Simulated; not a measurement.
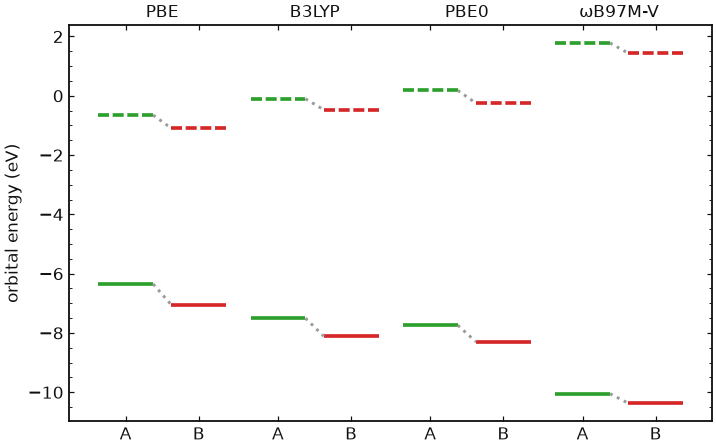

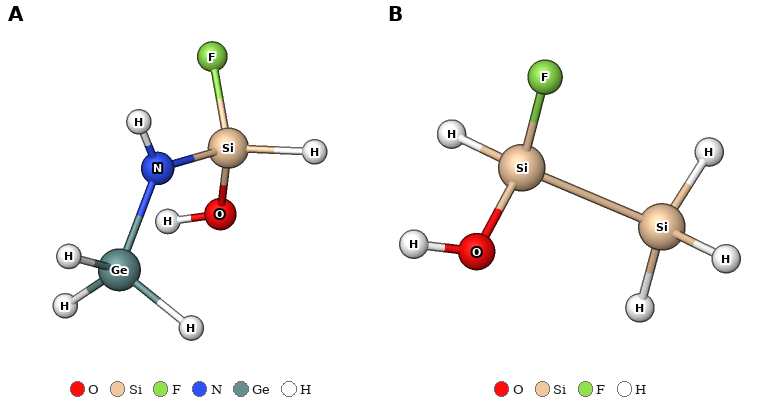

One change: A, GeSiNH₆OF (SMILES O[Si@@H](F)[NH][GeH3]), becomes B, Si₂H₅OF (SMILES O[Si@@H](F)[SiH3]). GeNH₄ (bound through N) on Si is replaced by SiH₃. HOMO (solid) and LUMO (dashed) computed in def2-TZVPP at PBE0-D4/def2-TZVP geometries, both minima by their frequencies, gas phase. Empty levels above zero depend strongly on the basis.

**What does the change do to HOMO and LUMO?**

PBE: the HOMO falls by 0.71 eV, the LUMO falls by 0.45 eV, and the separation goes from 5.70 to 5.96 eV. B3LYP: the HOMO falls by 0.61 eV, the LUMO falls by 0.37 eV, and the separation goes from 7.40 to 7.64 eV. PBE0: the HOMO falls by 0.56 eV, the LUMO falls by 0.43 eV, and the separation goes from 7.92 to 8.05 eV. ωB97M-V: the HOMO falls by 0.32 eV, the LUMO falls by 0.35 eV, and the separation goes from 11.83 to 11.81 eV.

**Do the functionals agree on the effect?**

They agree on the direction for both levels; the HOMO shift lies between −0.71 and −0.32 eV and the LUMO shift between −0.45 and −0.35 eV, while the separations themselves differ by up to 6.1 eV between functionals.

Known limits of this run: one conformer of each flexible molecule.
